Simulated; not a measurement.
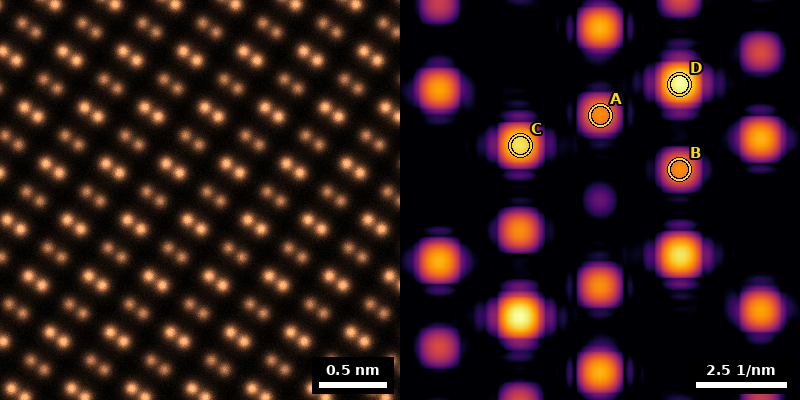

Integrated-DPC-like image of a crystal. Simulated as the projected potential of neutral atoms (B = 0.8 Å²) blurred by a 0.50 Å probe, the thin-sample limit of integrated differential phase contrast. Shot noise was added.

The right panel is the modulus of the image's Fourier transform on a logarithmic scale.

Q: Which lattice spacings do the marked spots stand for, and what angle do A and B enclose?

A: 4.2 Å, B: 4.2 Å, C: 3.7 Å, D: 2.6 Å; A and B enclose about 69°.

The crystal is CmSb (P6_3/mmc, No. 194) along [211]; the spots are (1 -1 -1), (0 -1 1), (1 0 -2) and (1 -2 0). Atomic positions: the geometry relaxed at fixed volume with the program, DFT PBEsol, scalar-relativistic, plane waves, PAW; the starting structure was generated, so it need not be a known form of this composition.

Timing: the PBEsol fixed-volume relaxation behind this (4 atoms in its input) needed 54 s of wall time on 4 threads (processor not recorded). The program was a development build.
